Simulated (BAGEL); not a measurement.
**CH2BN (BH2(CN)) at 6 levels**

We compute a comparison of 6 runs (HF/6-31G*, HF/def2-SVP, B3LYP/6-31G*, PBE0/def2-SVP, B3LYP/def2-SVPD, CIS/6-31+G*) of CH2BN (BH2(CN)). 

Program for the calculation: BAGEL 1.2.2.

5 further runs of the same task are left out: 1 that didn't finish, 4 set aside as unsound or not needed.

**1. Starting point**

The species is CH2BN (5 atoms), meant as a singlet with charge 0. As SMILES, `[H]B([H])C#N`. Geometry: relaxed at GFN2-xTB.

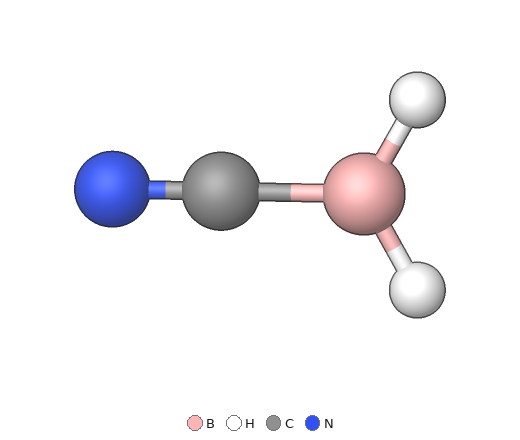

Viewed from a chosen angle; boron pink, hydrogen white, carbon grey, nitrogen blue.

**2. The energy at HF/6-31G(d) (DC, density fitting with svp-jkfit, spherical functions) (run 1)**

input.json reads:

```json
{ "bagel": [

{
  "title": "molecule",
  "basis": "6-31gs.json",
  "df_basis": "svp-jkfit",
  "angstrom": "true",
  "finite_nucleus": "true",
  "geometry": [
    { "atom": "B", "xyz": [    0.303740,    0.527560,    0.008500 ] },
    { "atom": "H", "xyz": [    1.468860,    0.505990,    0.058320 ] },
    { "atom": "H", "xyz": [   -0.298270,    1.526000,   -0.026970 ] },
    { "atom": "C", "xyz": [   -0.450670,   -0.781610,   -0.012050 ] },
    { "atom": "N", "xyz": [   -1.023660,   -1.777940,   -0.027800 ] }
  ]
},
{
  "title": "hf"
},
{
  "title": "dhf",
  "gaunt": "false",
  "breit": "false"
}

]}
```

The basis set 6-31G* is read from a file made from the Basis Set Exchange's data (not shown).

Started as:

```bash
$ BAGEL_NUM_THREADS=1 BAGEL input.json > input.out
```

Standard output:

```text
* using 1 threads per process

  ===============================================================
  ===============================================================

  *** Geometry ***

  { "atom" : "B", "xyz" : [      0.573985,      0.996944,      0.016063 ] },
  { "atom" : "H", "xyz" : [      2.775743,      0.956183,      0.110209 ] },
  { "atom" : "H", "xyz" : [     -0.563649,      2.883722,     -0.050966 ] },
  { "atom" : "C", "xyz" : [     -0.851643,     -1.477029,     -0.022771 ] },
  { "atom" : "N", "xyz" : [     -1.934437,     -3.359820,     -0.052534 ] },

  Number of auxiliary basis functions:      263

  Since a DF basis is specified, we compute 2- and 3-index integrals:
    o Being stored without compression. Storage requirement is 0.004 GB

  Number of basis functions:       46
  Number of electrons      :       20

    * METHOD: MOLECULE                             0.04

  *** RHF ***

  === Nuclear Repulsion ===
    46.5350063201

      * DIIS with orbital gradients will be used.

  === RHF iteration (6-31gs.json) ===
      0       -117.99984775          0.02990209           0.00
      1       -118.05597885          0.02682844           0.00
      2       -118.14100933          0.00286513           0.00
      3       -118.14284173          0.00076216           0.00
      4       -118.14296602          0.00022971           0.00
      5       -118.14299025          0.00011623           0.00
      6       -118.14299874          0.00005197           0.00
      7       -118.14300050          0.00002592           0.00
      8       -118.14300085          0.00000656           0.00
      9       -118.14300087          0.00000118           0.00
     10       -118.14300087          0.00000025           0.00
     11       -118.14300087          0.00000008           0.00
     12       -118.14300087          0.00000004           0.00
     13       -118.14300087          0.00000002           0.00
     14       -118.14300087          0.00000001           0.00
     15       -118.14300087          0.00000001           0.00
    * SCF iteration converged.

    * Permanent dipole moment:
           (   -0.579493,    -1.006811,    -0.016211) a.u.

    * METHOD: HF                                   0.12

  *** Geometry (Relativistic) ***

  *** Dirac HF ***

  === Nuclear Repulsion ===
    46.5350063201

      * DIIS with orbital gradients will be used.

  === Dirac RHF iteration (6-31gs.json, RKB) ===
imaginary part of energy is nonzero!! Perhaps Fock is not Hermite for some reasons 1.685709793e-12
      0       -118.19725784          0.00003544           0.47
      1       -118.19725721          0.00000481           0.49
      2       -118.19725729          0.00000418           0.50
imaginary part of energy is nonzero!! Perhaps Fock is not Hermite for some reasons -1.073578482e-12
      3       -118.19725736          0.00000102           0.49
imaginary part of energy is nonzero!! Perhaps Fock is not Hermite for some reasons 3.161793622e-12
      4       -118.19725738          0.00000042           0.49
      5       -118.19725739          0.00000023           0.49
imaginary part of energy is nonzero!! Perhaps Fock is not Hermite for some reasons -1.946850897e-12
      6       -118.19725739          0.00000011           0.49
imaginary part of energy is nonzero!! Perhaps Fock is not Hermite for some reasons -2.864395854e-12
      7       -118.19725739          0.00000005           0.48
      8       -118.19725739          0.00000001           0.49
imaginary part of energy is nonzero!! Perhaps Fock is not Hermite for some reasons -2.186394864e-12
      9       -118.19725739          0.00000001           0.49
    * SCF iteration converged.

    * Permanent dipole moment: Dirac Hartree-Fock
           (   -0.579241,    -1.006371,    -0.016204) a.u.

    * METHOD: DHF                                  5.59

  ===============================================================
```

It took 6 s on 1 thread of Arm Neoverse V2, shared host.

**3. The energy at HF/def2-SVP (run 2)**

input.json reads:

```json
{ "bagel" : [

{
  "title" : "molecule",
  "basis" : "svp",
  "df_basis" : "qzvpp-jkfit",
  "angstrom" : false,
  "geometry" : [
    { "atom" : "B", "xyz" : [  0.57398541,  0.99694391,  0.01606267 ] },
    { "atom" : "H", "xyz" : [  2.77574312,  0.95618252,  0.11020883 ] },
    { "atom" : "H", "xyz" : [ -0.56364861,  2.88372207, -0.05096591 ] },
    { "atom" : "C", "xyz" : [ -0.85164287, -1.47702884, -0.02277120 ] },
    { "atom" : "N", "xyz" : [ -1.93443704, -3.35981967, -0.05253439 ] }
  ]
},
{
  "title" : "hf",
  "charge" : 0,
  "df" : false
},
{
  "title" : "print",
  "file" : "orbitals.molden",
  "orbitals" : true
}

]}
```

Started as:

```bash
$ BAGEL_NUM_THREADS=1 BAGEL input.json > input.out
```

Standard output:

```text
* using 1 threads per process

  ===============================================================
  ===============================================================

  *** Geometry ***

  { "atom" : "B", "xyz" : [      0.573985,      0.996944,      0.016063 ] },
  { "atom" : "H", "xyz" : [      2.775743,      0.956183,      0.110209 ] },
  { "atom" : "H", "xyz" : [     -0.563649,      2.883722,     -0.050966 ] },
  { "atom" : "C", "xyz" : [     -0.851643,     -1.477029,     -0.022771 ] },
  { "atom" : "N", "xyz" : [     -1.934437,     -3.359820,     -0.052534 ] },

  Number of auxiliary basis functions:      263

  Since a DF basis is specified, we compute 2- and 3-index integrals:
    o Being stored without compression. Storage requirement is 0.006 GB

  Number of basis functions:       52
  Number of electrons      :       20

    * METHOD: MOLECULE                             0.04

  *** RHF ***

  === Nuclear Repulsion ===
    46.5350063481

      * DIIS with orbital gradients will be used.

  === RHF iteration (svp) ===
      0       -111.02262074          0.06242655           0.05
      1       -115.58370123          0.09213031           0.05
      2       -117.87273439          0.02650736           0.05
      3       -118.00834744          0.01317551           0.05
      4       -118.04290911          0.00464933           0.05
      5       -118.04766660          0.00126390           0.05
      6       -118.04809600          0.00028348           0.05
      7       -118.04811787          0.00007070           0.05
      8       -118.04812087          0.00003482           0.05
      9       -118.04812201          0.00001228           0.05
     10       -118.04812216          0.00000318           0.05
     11       -118.04812216          0.00000114           0.05
     12       -118.04812216          0.00000060           0.05
     13       -118.04812216          0.00000018           0.05
     14       -118.04812216          0.00000006           0.05
     15       -118.04812216          0.00000003           0.05
     16       -118.04812216          0.00000001           0.05
     17       -118.04812216          0.00000001           0.04
    * SCF iteration converged.

    * Permanent dipole moment:
           (   -0.575839,    -1.000442,    -0.016106) a.u.

    * METHOD: HF                                   0.96

    * METHOD: PRINT                                0.00

  ===============================================================
```

Run time: 1.2 s. Hardware: 1 thread of Arm Neoverse V2, shared host.

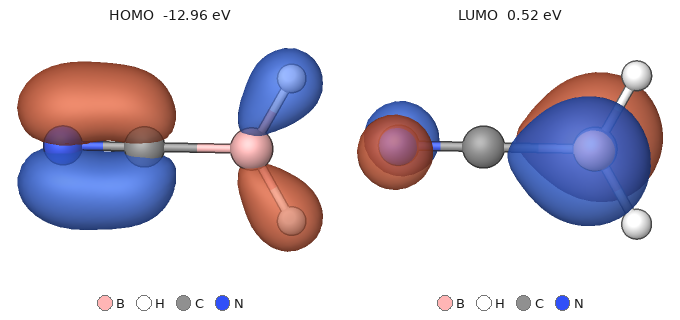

Frontier orbitals of this run, surfaces at ±0.2 Å^-3/2.

Run 3 isn't shown in full; the table further down has it.

**4. Energy and gradient at PBE0/def2-SVP (density fitting with qzvpp-jkfit) (run 4)**

calc.json reads:

```json
{ "bagel" : [

{
  "title" : "molecule",
  "basis" : "svp",
  "df_basis" : "qzvpp-jkfit",
  "angstrom" : true,
  "geometry" : [
    { "atom" : "B", "xyz" : [       0.303740,       0.527560,       0.008500 ] },
    { "atom" : "H", "xyz" : [       1.468860,       0.505990,       0.058320 ] },
    { "atom" : "H", "xyz" : [      -0.298270,       1.526000,      -0.026970 ] },
    { "atom" : "C", "xyz" : [      -0.450670,      -0.781610,      -0.012050 ] },
    { "atom" : "N", "xyz" : [      -1.023660,      -1.777940,      -0.027800 ] }
  ]
},

{
  "title" : "force",
  "method" : [
    {
      "title" : "ks",
      "xc_func" : "pbe0"
    }
  ]
}

]}
```

Started as:

```bash
$ BAGEL_NUM_THREADS=1 BAGEL calc.json > calc.out
```

Standard output:

```text
* using 1 threads per process

  ===============================================================
  ===============================================================

  *** Geometry ***

  { "atom" : "B", "xyz" : [      0.573985,      0.996944,      0.016063 ] },
  { "atom" : "H", "xyz" : [      2.775743,      0.956183,      0.110209 ] },
  { "atom" : "H", "xyz" : [     -0.563649,      2.883722,     -0.050966 ] },
  { "atom" : "C", "xyz" : [     -0.851643,     -1.477029,     -0.022771 ] },
  { "atom" : "N", "xyz" : [     -1.934437,     -3.359820,     -0.052534 ] },

  Number of auxiliary basis functions:      263

  Since a DF basis is specified, we compute 2- and 3-index integrals:
    o Being stored without compression. Storage requirement is 0.006 GB

  Number of basis functions:       52
  Number of electrons      :       20

    * METHOD: MOLECULE                             0.04

  The gradients will be computed analytically.

  *** Kohn-Sham DFT ***

    * Removing 7423 points whose weight is below 1.00e-10
    * Grid points: 67107

  === Nuclear Repulsion ===
    46.5350063201

       - DIIS with orbital gradients will be used.

  === KS iteration (pbe0 / svp) ===
      0        -98.21722479          0.16011032           0.08
      1        -90.58385784          0.17301513           0.06
      2        -97.44386576          0.19382628           0.06
      3       -112.00703805          0.10393405           0.06
      4       -117.94399020          0.05857586           0.06
      5       -118.14699044          0.05204478           0.06
      6       -118.60870286          0.00863074           0.06
      7       -118.61741481          0.00477062           0.06
      8       -118.62088240          0.00174892           0.06
      9       -118.62136154          0.00020535           0.06
     10       -118.62136790          0.00005066           0.06
     11       -118.62136832          0.00000156           0.06
     12       -118.62136832          0.00000041           0.06
     13       -118.62136832          0.00000006           0.06
     14       -118.62136832          0.00000000           0.06
    * SCF iteration converged.

    * Permanent dipole moment:
           (   -0.499712,    -0.868133,    -0.013965) a.u.

  * Nuclear energy gradient

    o Atom   0
        x          0.0036114073
        y          0.0061768641
        z          0.0001539860
    o Atom   1
        x         -0.0186325189
        y         -0.0000652425
        z         -0.0008184070
    o Atom   2
        x          0.0092605982
        y         -0.0161491356
        z          0.0005275341
    o Atom   3
        x         -0.0102818280
        y         -0.0178059157
        z         -0.0003037546
    o Atom   4
        x          0.0160451230
        y          0.0278373451
        z          0.0004406153
  * Gradient computed with                              0.87

    * METHOD: FORCE                                1.95

  ===============================================================
```

It took 2.2 s on 1 thread of Arm Neoverse V2, shared host; peak memory 0.39 GiB.

Run 5 isn't shown in full; the table further down has it.

**5. The excited states at CIS/6-31+G(d) (density fitting with svp-jkfit, spherical functions) (run 6)**

job.json reads:

```json
{ "bagel" : [

{
  "title" : "molecule",
  "basis" : "6-31+gs.json",
  "df_basis" : "svp-jkfit",
  "angstrom" : false,
  "geometry" : [
    { "atom" : "B", "xyz" : [     0.57398541,     0.99694391,     0.01606267 ] },
    { "atom" : "H", "xyz" : [     2.77574312,     0.95618252,     0.11020883 ] },
    { "atom" : "H", "xyz" : [    -0.56364861,     2.88372207,    -0.05096591 ] },
    { "atom" : "C", "xyz" : [    -0.85164287,    -1.47702884,    -0.02277120 ] },
    { "atom" : "N", "xyz" : [    -1.93443704,    -3.35981967,    -0.05253439 ] }
  ]
},

{ "title" : "hf" },

{ "title" : "cis", "nstate" : 4 }

]}
```

The basis set 6-31+G* is read from a file made from the Basis Set Exchange's data (not shown).

Started as:

```bash
$ BAGEL_NUM_THREADS=1 BAGEL job.json > job.out
```

Standard output:

```text
* using 1 threads per process

  ===============================================================
  ===============================================================

  *** Geometry ***

  { "atom" : "B", "xyz" : [      0.573985,      0.996944,      0.016063 ] },
  { "atom" : "H", "xyz" : [      2.775743,      0.956183,      0.110209 ] },
  { "atom" : "H", "xyz" : [     -0.563649,      2.883722,     -0.050966 ] },
  { "atom" : "C", "xyz" : [     -0.851643,     -1.477029,     -0.022771 ] },
  { "atom" : "N", "xyz" : [     -1.934437,     -3.359820,     -0.052534 ] },

  Number of auxiliary basis functions:      263

  Since a DF basis is specified, we compute 2- and 3-index integrals:
    o Being stored without compression. Storage requirement is 0.007 GB

  Number of basis functions:       58
  Number of electrons      :       20

    * METHOD: MOLECULE                             0.05

  *** RHF ***

  === Nuclear Repulsion ===
    46.5350063481

      * DIIS with orbital gradients will be used.

  === RHF iteration (6-31+gs.json) ===
      0       -118.00384008          0.02611878           0.01
      1       -118.06743824          0.02256061           0.01
      2       -118.14450964          0.00279449           0.01
      3       -118.14659850          0.00084278           0.01
      4       -118.14677932          0.00019110           0.01
      5       -118.14680085          0.00009045           0.01
      6       -118.14680753          0.00004252           0.01
      7       -118.14680919          0.00001818           0.01
      8       -118.14680945          0.00000450           0.01
      9       -118.14680946          0.00000090           0.01
     10       -118.14680946          0.00000024           0.01
     11       -118.14680946          0.00000010           0.01
     12       -118.14680946          0.00000003           0.01
     13       -118.14680946          0.00000002           0.01
     14       -118.14680946          0.00000001           0.01
     15       -118.14680946          0.00000000           0.01
    * SCF iteration converged.

    * Permanent dipole moment:
           (   -0.607378,    -1.055162,    -0.016958) a.u.

    * METHOD: HF                                   0.17

  === CIS iteration ===

        0     0     0.25277742     0.00471247      0.01
        0     1     0.33118606     0.00718418      0.00
        0     2     0.38523629     0.00218798      0.00
        0     3     0.40651171     0.00201127      0.00

        1     0     0.19792544     0.00180135      0.01
        1     1     0.28311406     0.00491147      0.00
        1     2     0.36463519     0.00110987      0.00
        1     3     0.38307417     0.00139078      0.00

[... 60 lines of this table left out ...]
       14 *   0     0.19291615     0.00000012      0.00
       14 *   1     0.24853223     0.00000054      0.00
       14 *   2     0.26804114     0.00000044      0.00
       14     3     0.28116190     0.00000095      0.00

    * CIS converged

    * Permanent dipole moment: Transition 0 -> 0
           (   -0.000005,     0.000004,    -0.000036) a.u.

    * Permanent dipole moment: Transition 0 -> 1
           (   -0.185807,    -0.322473,    -0.005201) a.u.

    * Permanent dipole moment: Transition 0 -> 2
           (   -0.000002,     0.000002,    -0.000063) a.u.

    * Permanent dipole moment: Transition 0 -> 3
           (   -0.012322,     0.002570,     0.285960) a.u.

    * METHOD: CIS                                  0.09

  ===============================================================
```

Wall time 0.46 s (1 thread of Arm Neoverse V2, shared host).

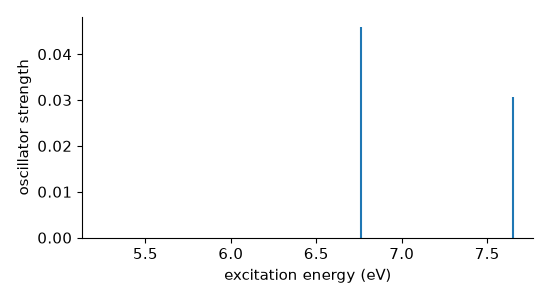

Vertical excitations as sticks.

The roots found:

| excited state | energy (eV) | strength |
| --- | --- | --- |
| 1 | 5.250 | 0.0000 |
| 2 | 6.763 | 0.0459 |
| 3 | 7.294 | 0.0000 |
| 4 | 7.651 | 0.0307 |

**6. The series**

| run | level | integral approximation | nucleus | energy (Eh) | dipole moment (D) | wall time |
| --- | --- | --- | --- | --- | --- | --- |
| 1 | HF/6-31G* (DC, density fitting with svp-jkfit, spherical functions) | svp-jkfit | finite | -118.197257 | 2.95 | 6 s |
| 2 | HF/def2-SVP | none | point | -118.048122 | 2.93 | 1.2 s |
| 3 | B3LYP/6-31G* (density fitting with qzvpp-jkfit, spherical functions) | qzvpp-jkfit | point | -118.871832 | 2.51 | 1.4 s |
| 4 | PBE0/def2-SVP (density fitting with qzvpp-jkfit) | qzvpp-jkfit | point | -118.621368 | 2.55 | 2.2 s |
| 5 | B3LYP/def2-SVPD (density fitting with qzvpp-jkfit) | qzvpp-jkfit | point | -118.788429 | 2.71 | 3.6 s |
| 6 | CIS/6-31+G* (density fitting with svp-jkfit, spherical functions) | svp-jkfit | point | -118.146809 | – | 0.46 s |

**7. Outcome**

| quantity | value |
| --- | --- |
| run 6: ground-state or mean-field energy | -118.14681 Eh |
| run 6: lowest excitation energy | 5.25 eV |

Over runs 1, 2, 3, 4, 5 the dipole moment (its size) runs from 2.51 D (B3LYP/6-31G*) to 2.95 D (HF/6-31G*). The two ends differ in method and Hamiltonian. Totals of different functionals can't be ranked against each other. All runs together took 15 s, the longest 6 s.
